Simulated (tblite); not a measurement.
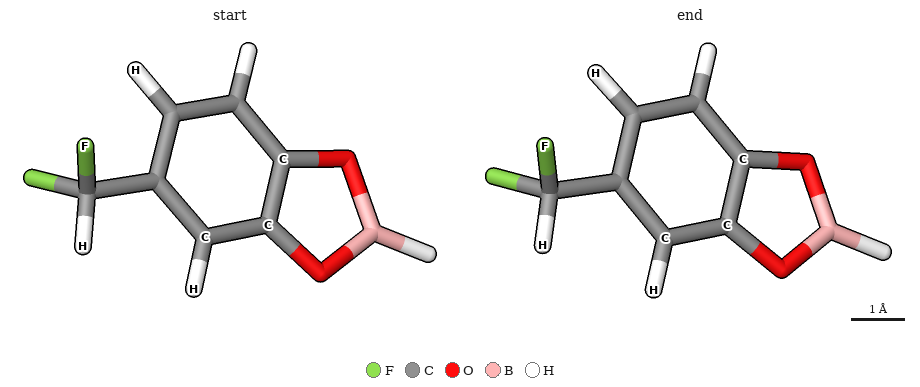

The structure of C7H5BF2O2 before (left) and after (right) a relaxation, at one scale.

A stick model, seen at a tilt.

These are results of tblite, GFN2-xTB geometry optimisation, gas phase, not measurements. 

What changed between the two?

Over 26 geometry steps the energy falls by 12.7 kcal/mol. An H atom moves most after the best rigid fit: 0.11 Å. Largest moves by element: H 0.11 Å, O 0.08 Å, B 0.08 Å, C 0.06 Å, F 0.05 Å. Near-neighbour distances that change, for instance: B–O 1.486 → 1.373 Å, C–C 1.422 → 1.391 Å, C–O 1.383 → 1.355 Å, C–C 1.376 → 1.404 Å. Bond angles that change, for instance: F–C–F 110.1° → 105.5°, C–C–O 112.7° → 108.6°, C–C–O 125.7° → 129.7°.

Run time: the GFN2-xTB geometry optimisation behind this (17 atoms in its input) took 0.32 s (wall time) on one thread of Arm Neoverse N1, with a peak memory of 0.18 GiB. The host was shared with other jobs, which can slow a run.
